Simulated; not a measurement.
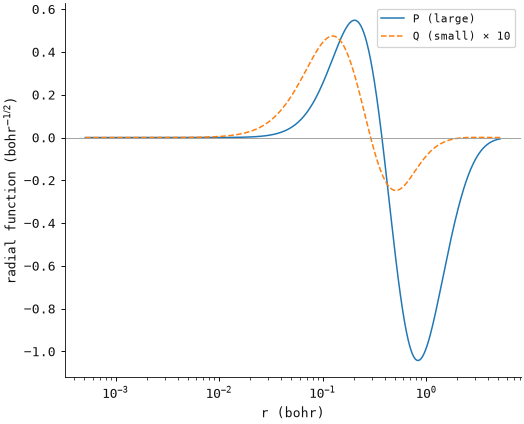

Es³⁺ (Z = 99, 96 electrons); electrons: [Rn] 5f10 (open shells shared over both j by 2j + 1). Level of theory: Dirac Kohn-Sham, PBEsol, spin-unpolarised, spherical densities, finite nucleus. Computed with the in-house radial solver.

The plot shows the large and small radial components of the 5f5/2 spinor.

Read the plot.

Answer. The spinor has κ = 3: the large component has l = 3 and 1 radial node (r = 0.374 bohr), the small one has l = 2. The small component carries 0.052 % of the norm; ⟨r⟩ = 1.08 bohr and the eigenvalue is −34.7 eV.

Timing: the run behind this took 0.21 s of wall time on one thread (processor not recorded).
